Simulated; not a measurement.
# Simulated STM of Pd(110)-(1x2)-In surface alloy

Wanted: filled- and empty-state images of Pd(110)-(1x2)-In surface alloy.

Calculated with an electronic-structure code; plane-wave DFT, PBE, built-in PAW, in the first sound run; inputs show where later runs differ.

## 1. Starting point

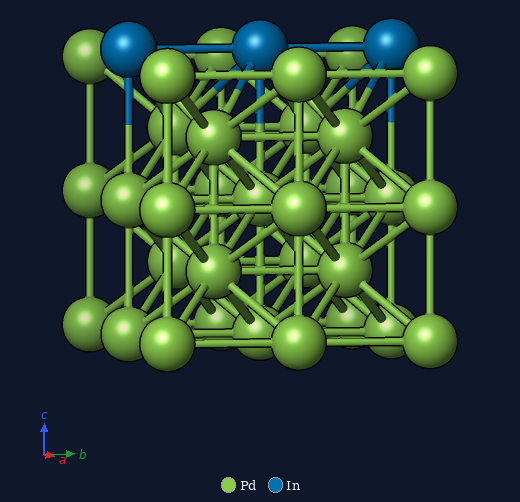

The cell as given, from the side, with the c axis up (palladium green, indium blue). 1×2×1 cells are drawn. Some periodic images of atoms are drawn too.

The cell holds 10 atoms: 9 Pd and 1 In. Its edges and angles: a = 7.780 Å, b = 2.751 Å, c = 22.849 Å, α = 90.0°, β = 90.0°, γ = 90.0°. Vacuum lies along c.

As a file:

```cif
data_structure
_symmetry_space_group_name_H-M 'P 1'
_symmetry_Int_Tables_number 1
_cell_length_a 7.7800
_cell_length_b 2.7506
_cell_length_c 22.8493
_cell_angle_alpha 90.000
_cell_angle_beta 90.000
_cell_angle_gamma 90.000
_cell_volume 488.98
loop_
_atom_site_label
_atom_site_type_symbol
_atom_site_fract_x
_atom_site_fract_y
_atom_site_fract_z
_atom_site_occupancy
Pd1 Pd 0.00000 0.00000 0.37200 1
Pd2 Pd 0.50000 0.00000 0.37200 1
Pd3 Pd 0.25000 0.50000 0.43219 1
Pd4 Pd 0.75000 0.50000 0.43219 1
Pd5 Pd 0.00000 0.00000 0.49238 1
Pd6 Pd 0.50000 0.00000 0.49238 1
Pd7 Pd 0.25000 0.50000 0.55258 1
Pd8 Pd 0.75000 0.50000 0.55258 1
Pd9 Pd 0.00000 0.00000 0.61277 1
In10 In 0.50000 0.00000 0.62800 1
```

## 2. Relaxation

The structure is relaxed first, because levels and dipoles at a surface follow the positions of the outer atoms.

input.yaml

```yaml
crystal:
  lattice:
    - [7.78, 0.0, 0.0]
    - [0.0, 2.7506453788, 0.0]
    - [0.0, 0.0, 22.8492907576]
  atoms:
    - { symbol: Pd, position: [0.0, 0.0, 0.3720027939] }
    - { symbol: Pd, position: [0.5, 0.0, 0.3720027939] }
    - { symbol: Pd, position: [0.25, 0.5, 0.4321938389] }
    - { symbol: Pd, position: [0.75, 0.5, 0.4321938389] }
    - { symbol: Pd, position: [0.0, 0.0, 0.492384884] }
    - { symbol: Pd, position: [0.5, 0.0, 0.492384884] }
    - { symbol: Pd, position: [0.25, 0.5, 0.552575929] }
    - { symbol: Pd, position: [0.75, 0.5, 0.552575929] }
    - { symbol: Pd, position: [0.0, 0.0, 0.6127669741] }
    - { symbol: In, position: [0.5, 0.0, 0.6279972061] }
kpoints:
  mp_grid: { grid: [4, 10, 1] }
hamiltonian:
  xc: pbe
scf:
  occupations: { method: fermi_dirac, width: 0.1 }
  convergence: { dr2_threshold: 1.0e-08 }
efield:
  axis: 3
  dipole_correction: true
  ramp_position: 0.97
  ramp_width: 0.06
relax:
  f_tol: 0.015
  max_steps: 90
  constraints: [{ sites: [0, 1, 2, 3] }]
output:
  write_potential: true
  write_density: true
  volumetric_format: npy
```

The run is started by

```bash
dft run input.yaml --threads 4 --pin off --max-ram 6144MiB --backend cpu --events-out ev --progress --plain --runs-dir out
```

Numbers of over 12 decimals in the logs are rounded to 6 here.

The log of the run:

```text
Engine: dft, x86_64-unknown-linux-gnu
Pseudopotentials: kind: paw
Pseudopotential: Pd, paw, valence charge 18, recommended cutoff 420 eV (normal), Pd.paw
Pseudopotential: In, paw, valence charge 13, recommended cutoff 420 eV (normal), In.paw
Functional definition: PBE
  parameter kappa = 0.804
  parameter beta = 0.066725
  exchange = pbe_x(kappa = kappa, mu = beta*pi^2/3)
  correlation = pbe_c(beta = beta)
Crystal: 10 atoms, lattice volume = 488.975 Å³
Basis set: ecut = 420 eV, 9575 PW (Γ), exchange–correlation on 108×40×320 points (8 copies of the dense FFT grid, shifted against one another)
Bands: 105, of which v1, the nominal top of the filled ones, is band 88 counted from 1 (87 counted from 0)
Symmetry: 4 space group operations
Space group: Pmm2 (ITA 25), of the structure as read, at distance tolerance 7.9e-5 Å
k-points: 18 of 40
Non-local potential: Pd, projectors of the file, l = 0: 2, l = 1: 2, l = 2: 2, l = 3: 1
Non-local potential: In, projectors of the file, l = 0: 2, l = 1: 2, l = 2: 2, l = 3: 2
PAW form: soft (Blöchl's): semilocal exchange-correlation on the pseudo side does not see the compensation charge
PAW one-centre angular grid: Pd, 590 points (default); XC on 64 Gauss nodes
PAW one-centre angular grid: In, 590 points (default); XC on 64 Gauss nodes
Initial density: superposition of atomic densities (neutral atoms: chi_scale 0, normalization atom), corrected by the library's trained network
Initial wavefunctions: pseudopotential atomic-orbital guess
Functional: x = pbe(κ = 0.804, μ = 0.219515), c = pbe(β = 0.066725)
SCF iter   1: F=—  HF=-68350.843711 eV  |F-HF|=—  |Δ(HF+E_count)|=         —  Δρ=8.02e-3  dr2=2.67e0  ethr=1.77e-3  p=0.091 e·Å  D=3.37e-2 V/Å  ΔV_dip=-0.77 eV  dr2_dipole=7.53e-1  V_vac-E_F(+/−)=3.97/4.74 eV  ⟨swp⟩=8.7  Hψ=8426  notcnv=0  defer=27
efield: sawtooth ramp at fractional position 0.9700 (set: `efield.ramp_position`, or a place that a band, a saddle search or an elastic batch's reference lends), width 0.0600; the density the first Hamiltonian is built on has a dipole p = 0.091 e·Å; the dipole correction subtracts the counter field D = 3.37e-2 V/Å, which shifts the + side's vacuum level by -0.77 eV against the − side's; the planar-averaged density in the ramp window peaks in size at 2.6e-6 e/Å³
preconditioner: auto → LDOS  [metal: Δε(μ)=0.013 eV  Ē_g=7.464 eV  σ=0.100 eV  W_gap=0.03  n_scr=70 (ndim 8)  ℏωp=17.0 eV  f_vac=0.619  D(μ)=16.87/eV (n_scr^D=122)  β→1.0]
SCF iter   2: F=—  HF=-68350.788540 eV  |F-HF|=—  |Δ(HF+E_count)|=   5.52e-2  Δρ=3.96e-3  dr2=1.01e-1  ethr=1.53e-3  p=0.058 e·Å  D=2.13e-2 V/Å  ΔV_dip=-0.49 eV  dr2_dipole=3.28e-4  V_vac-E_F(+/−)=4.34/4.83 eV  ⟨swp⟩=2.5  Hψ=2327  notcnv=0  defer=94
SCF iter   3: F=—  HF=-68350.784154 eV  |F-HF|=—  |Δ(HF+E_count)|=   4.39e-3  Δρ=1.54e-3  dr2=5.03e-2  ethr=5.76e-5  p=0.060 e·Å  D=2.22e-2 V/Å  ΔV_dip=-0.51 eV  dr2_dipole=2.29e-3  V_vac-E_F(+/−)=4.28/4.79 eV  ⟨swp⟩=2.2  Hψ=3083  notcnv=0  defer=95
SCF iter   4: F=—  HF=-68350.780826 eV  |F-HF|=—  |Δ(HF+E_count)|=   3.33e-3  Δρ=9.31e-4  dr2=6.77e-3  ethr=2.88e-5  p=0.060 e·Å  D=2.23e-2 V/Å  ΔV_dip=-0.51 eV  dr2_dipole=1.68e-7  V_vac-E_F(+/−)=4.30/4.81 eV  ⟨swp⟩=2.0  Hψ=2629  notcnv=0  defer=95
SCF iter   5: F=—  HF=-68350.781280 eV  |F-HF|=—  |Δ(HF+E_count)|=   4.55e-4  Δρ=3.65e-4  dr2=2.29e-3  ethr=3.87e-6  p=0.060 e·Å  D=2.23e-2 V/Å  ΔV_dip=-0.51 eV  dr2_dipole=9.94e-5  V_vac-E_F(+/−)=4.31/4.82 eV  ⟨swp⟩=2.1  Hψ=2743  notcnv=0  defer=95
SCF iter   6: F=—  HF=-68350.781261 eV  |F-HF|=—  |Δ(HF+E_count)|=   1.97e-5  Δρ=1.60e-4  dr2=3.24e-4  ethr=1.31e-6  p=0.061 e·Å  D=2.26e-2 V/Å  ΔV_dip=-0.52 eV  dr2_dipole=1.44e-5  V_vac-E_F(+/−)=4.31/4.82 eV  ⟨swp⟩=1.8  Hψ=1999  notcnv=0  defer=95
SCF iter   7: F=—  HF=-68350.781259 eV  |F-HF|=—  |Δ(HF+E_count)|=   1.29e-6  Δρ=6.13e-5  dr2=2.84e-5  ethr=1.85e-7  p=0.061 e·Å  D=2.26e-2 V/Å  ΔV_dip=-0.52 eV  dr2_dipole=1.19e-6  V_vac-E_F(+/−)=4.31/4.83 eV  ⟨swp⟩=2.0  Hψ=2372  notcnv=0  defer=95
SCF iter   8: F=—  HF=-68350.781319 eV  |F-HF|=—  |Δ(HF+E_count)|=   5.91e-5  Δρ=2.14e-5  dr2=3.75e-6  ethr=1.62e-8  p=0.061 e·Å  D=2.26e-2 V/Å  ΔV_dip=-0.52 eV  dr2_dipole=6.38e-8  V_vac-E_F(+/−)=4.31/4.83 eV  ⟨swp⟩=2.0  Hψ=2654  notcnv=0  defer=95
SCF iter   9: F=—  HF=-68350.781327 eV  |F-HF|=—  |Δ(HF+E_count)|=   8.64e-6  Δρ=9.39e-6  dr2=1.22e-6  ethr=2.15e-9  p=0.061 e·Å  D=2.26e-2 V/Å  ΔV_dip=-0.52 eV  dr2_dipole=3.69e-11  V_vac-E_F(+/−)=4.31/4.83 eV  ⟨swp⟩=2.1  Hψ=2796  notcnv=0  defer=86
SCF iter  10: F=—  HF=-68350.781327 eV  |F-HF|=—  |Δ(HF+E_count)|=   2.69e-7  Δρ=4.68e-6  dr2=2.01e-7  ethr=6.99e-10  p=0.061 e·Å  D=2.26e-2 V/Å  ΔV_dip=-0.52 eV  dr2_dipole=3.64e-11  V_vac-E_F(+/−)=4.31/4.83 eV  ⟨swp⟩=2.1  Hψ=2485  notcnv=0  defer=86
SCF iter  11: F=—  HF=-68350.781328 eV  |F-HF|=—  |Δ(HF+E_count)|=   7.12e-7  Δρ=1.61e-6  dr2=3.58e-8  ethr=1.15e-10  p=0.061 e·Å  D=2.26e-2 V/Å  ΔV_dip=-0.52 eV  dr2_dipole=3.71e-10  V_vac-E_F(+/−)=4.31/4.82 eV  ⟨swp⟩=2.1  Hψ=2507  notcnv=0  defer=86
SCF iter  12: F=-68350.781328 eV  HF=-68350.781328 eV  |F-HF|=6.86e-8  |Δ(HF+E_count)|=   1.87e-7  Δρ=8.15e-7  dr2=4.42e-9  ethr=5.71e-12  p=0.061 e·Å  D=2.26e-2 V/Å  ΔV_dip=-0.52 eV  dr2_dipole=3.75e-11  V_vac-E_F(+/−)=4.31/4.82 eV  ⟨swp⟩=9.0  Hψ=11933  notcnv=0
SCF 1 converged in 12 iterations: F = -68350.781328 eV  dr2 = 4.42e-9
  greatest PAW one-centre occupation: 0.999 electrons in one spin orbital (limit 2), on the Pd atom at site 1 (counted from 0), in its partial waves of l = 0
relax step   1: F+E_penalty+E_count = -68350.78132790 eV  Δ(F+E_penalty+E_count) = +0.000e0 eV  max|allowed force component| = 8.855e-1 eV/Å  Δτ_max = 0.0000 Å  (12 SCF iters, accepted)
Initial density: handed on by an earlier stage of this run
Initial wavefunctions: those handed on with the density
iter 1 solved again at ethr=1.77e-4 eV; its pass at ethr=3.10e-3 eV (dr2=3.11e-1 eV) is discarded
SCF iter   1: F=—  HF=-68351.024785 eV  |F-HF|=—  |Δ(HF+E_count)|=         —  Δρ=8.47e-3  dr2=3.11e-1  ethr=1.77e-4  p=0.061 e·Å  D=2.26e-2 V/Å  ΔV_dip=-0.52 eV  dr2_dipole=6.94e-3  V_vac-E_F(+/−)=4.34/4.85 eV  ⟨swp⟩=1.3  Hψ=7693  notcnv=0  defer=109
[...]
SCF iter   9: F=—  HF=-68350.983082 eV  |F-HF|=—  |Δ(HF+E_count)|=   7.34e-8  Δρ=2.13e-6  dr2=6.01e-8  ethr=1.06e-10  p=0.061 e·Å  D=2.24e-2 V/Å  ΔV_dip=-0.51 eV  dr2_dipole=8.91e-10  V_vac-E_F(+/−)=4.35/4.86 eV  ⟨swp⟩=2.0  Hψ=2252  notcnv=0  defer=107
SCF iter  10: F=-68350.983082 eV  HF=-68350.983082 eV  |F-HF|=1.47e-8  |Δ(HF+E_count)|=   3.72e-8  Δρ=8.18e-7  dr2=7.17e-9  ethr=5.71e-12  p=0.061 e·Å  D=2.24e-2 V/Å  ΔV_dip=-0.51 eV  dr2_dipole=2.50e-10  V_vac-E_F(+/−)=4.35/4.86 eV  ⟨swp⟩=7.9  Hψ=12256  notcnv=0
SCF 3 converged in 10 iterations: F = -68350.983082 eV  dr2 = 7.17e-9
relax step   3: F+E_penalty+E_count = -68350.98308223 eV  Δ(F+E_penalty+E_count) = -2.181e-2 eV  max|allowed force component| = 2.656e-2 eV/Å  Δτ_max = 0.0723 Å  (10 SCF iters, accepted)
SCF iter   1: F=—  HF=-68350.983669 eV  |F-HF|=—  |Δ(HF+E_count)|=         —  Δρ=5.29e-4  dr2=1.14e-3  ethr=3.66e-6  p=0.061 e·Å  D=2.24e-2 V/Å  ΔV_dip=-0.51 eV  dr2_dipole=6.96e-7  V_vac-E_F(+/−)=4.35/4.86 eV  ⟨swp⟩=3.1  Hψ=4380  notcnv=0  defer=112
efield: sawtooth ramp at fractional position 0.9700 (set: `efield.ramp_position`, or a place that a band, a saddle search or an elastic batch's reference lends), width 0.0600; the density the first Hamiltonian is built on has a dipole p = 0.061 e·Å; the dipole correction subtracts the counter field D = 2.24e-2 V/Å, which shifts the + side's vacuum level by -0.51 eV against the − side's; the planar-averaged density in the ramp window peaks in size at 2.9e-6 e/Å³
preconditioner: auto → LDOS  [metal: Δε(μ)=0.024 eV  Ē_g=7.614 eV  σ=0.100 eV  W_gap=0.06  n_scr=70 (ndim 8)  ℏωp=17.0 eV  f_vac=0.620  D(μ)=17.33/eV (n_scr^D=126)  β→1.0]
SCF iter   2: F=—  HF=-68350.983736 eV  |F-HF|=—  |Δ(HF+E_count)|=   6.61e-5  Δρ=3.92e-4  dr2=1.73e-3  ethr=6.51e-7  p=0.060 e·Å  D=2.23e-2 V/Å  ΔV_dip=-0.51 eV  dr2_dipole=1.35e-4  V_vac-E_F(+/−)=4.35/4.86 eV  ⟨swp⟩=2.3  Hψ=3624  notcnv=0  defer=113
SCF iter   3: F=—  HF=-68350.983382 eV  |F-HF|=—  |Δ(HF+E_count)|=   3.53e-4  Δρ=8.16e-5  dr2=6.65e-5  ethr=6.51e-7  p=0.061 e·Å  D=2.24e-2 V/Å  ΔV_dip=-0.51 eV  dr2_dipole=1.07e-6  V_vac-E_F(+/−)=4.35/4.86 eV  ⟨swp⟩=2.0  Hψ=2939  notcnv=0  defer=113
SCF iter   4: F=—  HF=-68350.983426 eV  |F-HF|=—  |Δ(HF+E_count)|=   4.42e-5  Δρ=4.67e-5  dr2=1.66e-5  ethr=3.80e-8  p=0.061 e·Å  D=2.24e-2 V/Å  ΔV_dip=-0.51 eV  dr2_dipole=1.96e-9  V_vac-E_F(+/−)=4.35/4.86 eV  ⟨swp⟩=3.2  Hψ=3321  notcnv=0  defer=113
SCF iter   5: F=—  HF=-68350.983425 eV  |F-HF|=—  |Δ(HF+E_count)|=   1.03e-6  Δρ=1.84e-5  dr2=3.81e-6  ethr=9.46e-9  p=0.061 e·Å  D=2.24e-2 V/Å  ΔV_dip=-0.51 eV  dr2_dipole=9.55e-9  V_vac-E_F(+/−)=4.35/4.86 eV  ⟨swp⟩=2.0  Hψ=2626  notcnv=0  defer=113
SCF iter   6: F=—  HF=-68350.983417 eV  |F-HF|=—  |Δ(HF+E_count)|=   8.25e-6  Δρ=1.00e-5  dr2=1.19e-6  ethr=2.18e-9  p=0.061 e·Å  D=2.24e-2 V/Å  ΔV_dip=-0.51 eV  dr2_dipole=6.90e-11  V_vac-E_F(+/−)=4.35/4.86 eV  ⟨swp⟩=2.3  Hψ=2398  notcnv=0  defer=113
SCF iter   7: F=—  HF=-68350.983417 eV  |F-HF|=—  |Δ(HF+E_count)|=   4.70e-7  Δρ=3.45e-6  dr2=1.31e-7  ethr=6.80e-10  p=0.061 e·Å  D=2.24e-2 V/Å  ΔV_dip=-0.51 eV  dr2_dipole=8.22e-10  V_vac-E_F(+/−)=4.35/4.86 eV  ⟨swp⟩=2.0  Hψ=2452  notcnv=0  defer=113
SCF iter   8: F=—  HF=-68350.983418 eV  |F-HF|=—  |Δ(HF+E_count)|=   8.74e-8  Δρ=1.43e-6  dr2=2.66e-8  ethr=7.47e-11  p=0.061 e·Å  D=2.24e-2 V/Å  ΔV_dip=-0.51 eV  dr2_dipole=6.45e-10  V_vac-E_F(+/−)=4.35/4.86 eV  ⟨swp⟩=2.3  Hψ=2534  notcnv=0  defer=113
SCF iter   9: F=-68350.983418 eV  HF=-68350.983418 eV  |F-HF|=9.33e-9  |Δ(HF+E_count)|=   3.39e-8  Δρ=5.89e-7  dr2=6.70e-9  ethr=5.71e-12  p=0.061 e·Å  D=2.24e-2 V/Å  ΔV_dip=-0.51 eV  dr2_dipole=7.64e-10  V_vac-E_F(+/−)=4.35/4.86 eV  ⟨swp⟩=8.3  Hψ=11269  notcnv=0
SCF 4 converged in 9 iterations: F = -68350.983418 eV  dr2 = 6.70e-9
relax step   4: F+E_penalty+E_count = -68350.98341761 eV  Δ(F+E_penalty+E_count) = -3.354e-4 eV  max|allowed force component| = 4.784e-3 eV/Å  Δτ_max = 0.0114 Å  (9 SCF iters, accepted)
NSCF: frozen V_eff on 18 k-points
the band table was solved once a step of the walk had ended and its energy, with any forces and stress, was formed, with the checks that follow a solve (10201 applications of the Hamiltonian). They found nothing against the state; the energy, forces and stress were not computed again (output.eigenvalues in the input reference)
WARN: The output density's exchange-correlation potential varies sharply where the density is thin. Do not read a vacuum level from v_tot or v_xc, or from such a field of the output density. On a cell that repeats whose density bears no net charge and no dipole along the vacuum's axis use v_es (v_loc + v_h of the components); under efield.dipole_correction with no amplitude use v_es + v_field, which holds any externa [...]
SCF converged after 9 iterations
Free energy (F): -68350.983418 eV
Harris-Foulkes:  -68350.983418 eV  (|F-HF|=9.33e-9)
Internal energy: -68350.434942 eV  (E = F + TS)
E sigma→0 (E₀):  -68350.709180 eV
Entropy (-TS):   -0.548475 eV (-54.848 meV/atom)
Fermi energy:    2.778336 eV
Dipole field:    D = 0.022457 V/Å  (p = 0.060683 e·Å, saw-weighted, corrected)
Work function:   Φ+ = 4.3486 eV   Φ− = 4.8617 eV
Levels:          The Fermi level and band energies are counted from a zero that moves with the ramp; work functions are not
--- Per-component energies (eV) ---
  E_band       = -4057.452604
  E_kinetic    = 4866.126975
  E_local      = -257135.798131  (includes V_loc(G=0)·N_el)
  E_nonlocal   = 2326.111065
  E_hartree    = 125577.568213
  E_xc         = -1728.217995
  E_vxc        = -1996.411284  (∫ρ·V_xc dr)
  E_paw        = -37910.266330  (= ΣΔE_a)
  E_vpaw       = -3273.377469  (= ΣTr[D̂ρ^β])
  E_aug_tail   = 0.001981  (compensation charges beyond the density's cutoff)
  E_efield     = 0.000681  (sawtooth field / dipole correction)
  E_vefield    = 0.745742  (∫n·V_field dr)
  E_ewald      = 95654.038598
  E_smearing   = -0.548475  (= −TS)
  E_closure    = -0.000000  (closes the sum)
  Σ components = -68350.983418   (vs F -68350.983418, Δ=0.00e0)
--- Forces (eV/Å), atoms counted from 1 ---
  atom   1  Pd     0.00000000     0.00000000     0.29064181
  atom   2  Pd     0.00000000     0.00000000     0.10390766
  atom   3  Pd     0.09126766     0.00000000    -0.19864573
  atom   4  Pd    -0.09126766     0.00000000    -0.19864573
  atom   5  Pd     0.00000000     0.00000000    -0.00478417
  atom   6  Pd     0.00000000     0.00000000     0.00058356
  atom   7  Pd     0.00081624     0.00000000     0.00259219
  atom   8  Pd    -0.00081624     0.00000000     0.00259219
  atom   9  Pd     0.00000000     0.00000000     0.00245007
  atom  10  In     0.00000000     0.00000000    -0.00069236
  max |Σ_I F_I| component: 5.00e-7 eV/Å
--- Band table (eV; the first three rows and the last of 18) ---
  k-point 0: bands = [... 84 lower, 2.3884, 2.4704, 2.6231, 2.6792, 2.7235, 2.7249, 2.8734, 2.8921, ... 13 higher]
  k-point 1: bands = [... 84 lower, 2.2977, 2.3616, 2.3813, 2.4587, 2.6685, 2.7234, 2.8491, 3.3861, ... 13 higher]
  k-point 2: bands = [... 84 lower, 2.1826, 2.3838, 2.4737, 2.5246, 2.8008, 3.0971, 3.1664, 4.0657, ... 13 higher]
  k-point 17: bands = [... 84 lower, 2.8840, 2.9092, 3.3598, 3.4854, 5.1223, 5.2575, 5.6329, 5.7677, ... 13 higher]
--- Relaxed structure (4 steps of the walk, 4 accepted, 0 SCFs on fresh bases) ---
  F+E_penalty+E_count = -68350.98341761 eV   max|allowed force component| = 4.784e-3 eV/Å
  atoms:
    - { symbol: Pd, position: [0.0, 0.0, 0.3720027939] }
    - { symbol: Pd, position: [0.5, 0.0, 0.3720027939] }
    - { symbol: Pd, position: [0.25, 0.5, 0.432194] }
    - { symbol: Pd, position: [0.75, 0.5, 0.432194] }
    - { symbol: Pd, position: [0.0, 0.0, 0.493756] }
    - { symbol: Pd, position: [0.5, 0.0, 0.494625] }
    - { symbol: Pd, position: [0.252247, 0.5, 0.559512] }
    - { symbol: Pd, position: [0.747753, 0.5, 0.559512] }
    - { symbol: Pd, position: [0.0, 0.0, 0.615518] }
    - { symbol: In, position: [0.5, 0.0, 0.621969] }
```

The job ended after 74 s (4 threads of AMD EPYC 7B13 (Zen 3), shared host; peak memory 1.7 GiB).

Relaxation path:

| step | energy less that of the first step (eV) | largest force component (eV/Å) |
| --- | --- | --- |
| 1 | 0.0000 | 0.8855 |
| 2 | -0.1799 | 0.3883 |
| 3 | -0.2018 | 0.0266 |
| 4 | -0.2021 | 0.0048 |

Forces are held to the 4 operations that the run works with; a distortion that breaks them can't arise in this run.

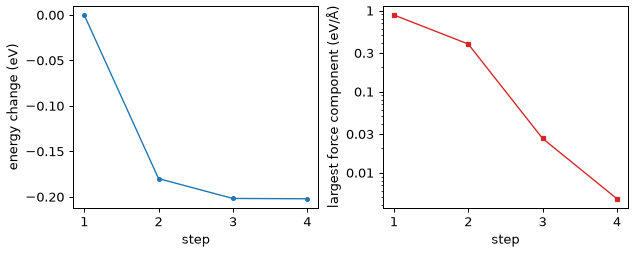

Energy and largest force along the relaxation.

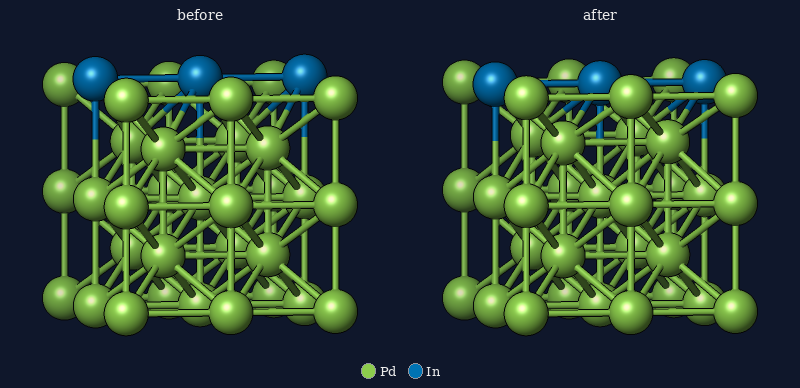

Before and after, at one scale.

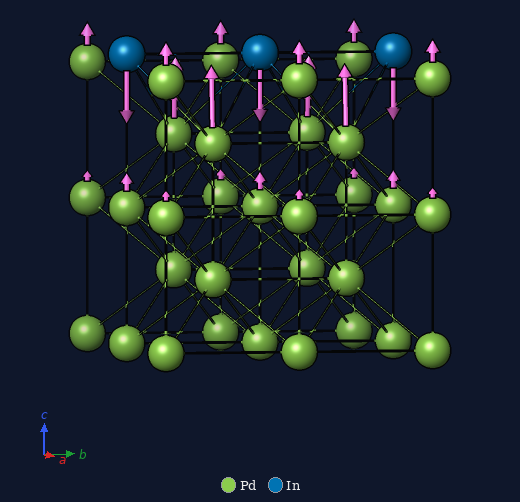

Displacements in the relaxation, exaggerated; the longest in the cell stands for 0.16 Å. 1×2×1 cells are drawn. Some periodic images of atoms are drawn too.

The atoms that moved most (Å):

| atom | dx | dy | dz | length |
| --- | --- | --- | --- | --- |
| Pd7 | 0.017 | 0.000 | 0.158 | 0.159 |
| Pd8 | -0.017 | 0.000 | 0.158 | 0.159 |
| In10 | 0.000 | 0.000 | -0.138 | 0.138 |
| Pd9 | 0.000 | 0.000 | 0.063 | 0.063 |
| Pd6 | 0.000 | 0.000 | 0.051 | 0.051 |
| Pd5 | 0.000 | 0.000 | 0.031 | 0.031 |

Final coordinates:

```cif
data_structure
_symmetry_space_group_name_H-M 'P 1'
_symmetry_Int_Tables_number 1
_cell_length_a 7.7800
_cell_length_b 2.7506
_cell_length_c 22.8493
_cell_angle_alpha 90.000
_cell_angle_beta 90.000
_cell_angle_gamma 90.000
_cell_volume 488.98
loop_
_atom_site_label
_atom_site_type_symbol
_atom_site_fract_x
_atom_site_fract_y
_atom_site_fract_z
_atom_site_occupancy
Pd1 Pd 0.00000 0.00000 0.37200 1
Pd2 Pd 0.50000 0.00000 0.37200 1
Pd3 Pd 0.25000 0.50000 0.43219 1
Pd4 Pd 0.75000 0.50000 0.43219 1
Pd5 Pd 0.00000 0.00000 0.49376 1
Pd6 Pd 0.50000 0.00000 0.49463 1
Pd7 Pd 0.25225 0.50000 0.55951 1
Pd8 Pd 0.74775 0.50000 0.55951 1
Pd9 Pd 0.00000 0.00000 0.61552 1
In10 In 0.50000 0.00000 0.62197 1
```

This step gave:

```
energy at zero smearing        : -68350.7092 eV
work function, upper face      : 4.349 eV
work function, lower face      : 4.862 eV
dipole along the normal        : 0.06068 e·Å
step between the vacuum levels : -0.5131 eV
```

The relaxation took 4 steps and lowered the energy by 0.20 eV; the largest force on the free atoms ends at 0.0048 eV/Å.

The work function of the upper face is 4.35 eV.

[end of part 1 of 3]

[Logs are printed without paths, hosts, clocks, repeated set-up lines and the standing remarks that a program may print on its own settings, such as how far it seeks lower states.]

[Hosts, paths, dates, database ids (printed as entryN), source tags and the programs' standing remarks are cut or masked in the printed files.]
